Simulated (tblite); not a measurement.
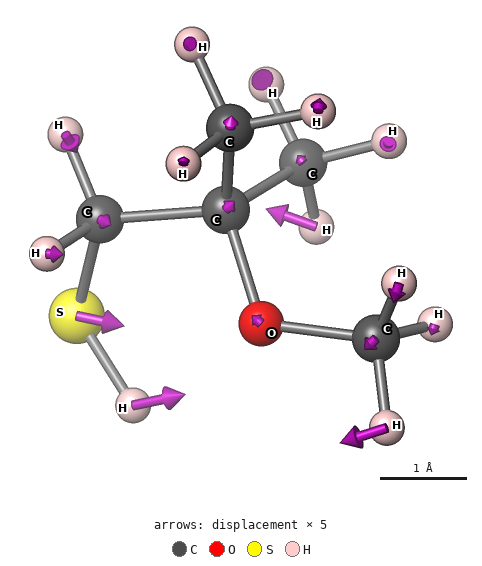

A relaxation of C$_{5}$H$_{12}$OS. The starting structure is drawn; purple arrows show the displacements, magnified 5 times. The two geometries are superimposed by the best rigid fit.

A ball-and-stick model, seen at a tilt.

Level of theory: GFN2-xTB geometry optimisation, gas phase (tblite). 

**What did the optimiser do to the structure, and how much energy did it gain?**

Over 51 geometry steps the energy falls by 2.26 kcal/mol. The largest move after the best rigid fit is that of an H atom, 0.14 Å. Largest moves by element: H 0.14 Å, S 0.12 Å, C 0.04 Å, O 0.03 Å. Among the contacts that change: H–S 1.349 → 1.328 Å, C–H 1.106 → 1.088 Å, C–O 1.444 → 1.429 Å, C–S 1.832 → 1.821 Å. Bond angles that change, for instance: O–C–C 106.9° → 103.8°, H–C–H 106.0° → 109.1°, O–C–H 108.1° → 105.4°.

Cost: the GFN2-xTB geometry optimisation behind this (19 atoms in its input) took 0.41 s (wall time) on one thread of Intel Xeon 6975P-C, with a peak memory of 0.18 GiB. The host was shared with other jobs.
